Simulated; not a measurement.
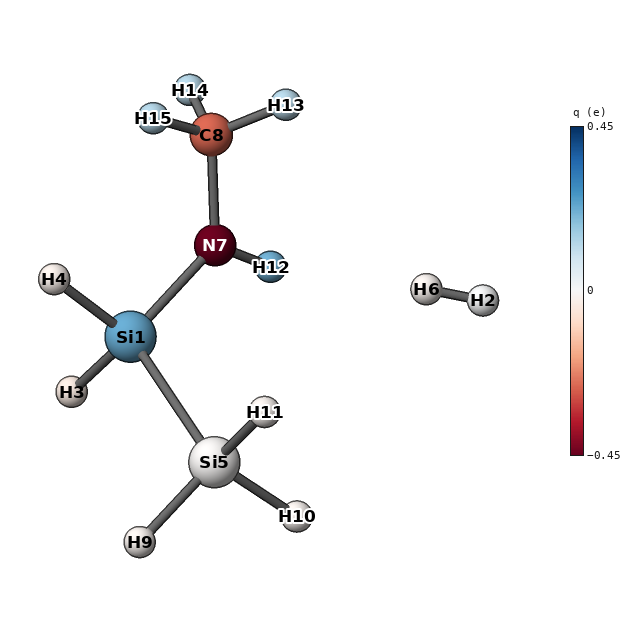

Atoms are coloured by their Mulliken charges. The computed structure is the end point of a PBE0-D4/def2-TZVP saddle-point search. Level of theory: RKS PBE0-D4/def2-TZVP.

List the Mulliken charges.

```tsv
atom	value (e)
Si1	0.23
H2	0.01
H3	−0.04
H4	−0.02
Si5	−0.01
H6	−0.01
N7	−0.44
C8	−0.26
H9	−0.02
H10	−0.02
H11	−0.01
H12	0.22
H13	0.12
H14	0.12
H15	0.13
```

Mulliken values depend strongly on the basis set and can even reverse the polarity of a bond.

Cost: the PBE0-D4/def2-TZVP vibrational analysis behind this (15 atoms in its input) took 1.9 min of wall time on 8 threads of Arm Neoverse V1. The host was shared, so the time is rough. The program was a development build.
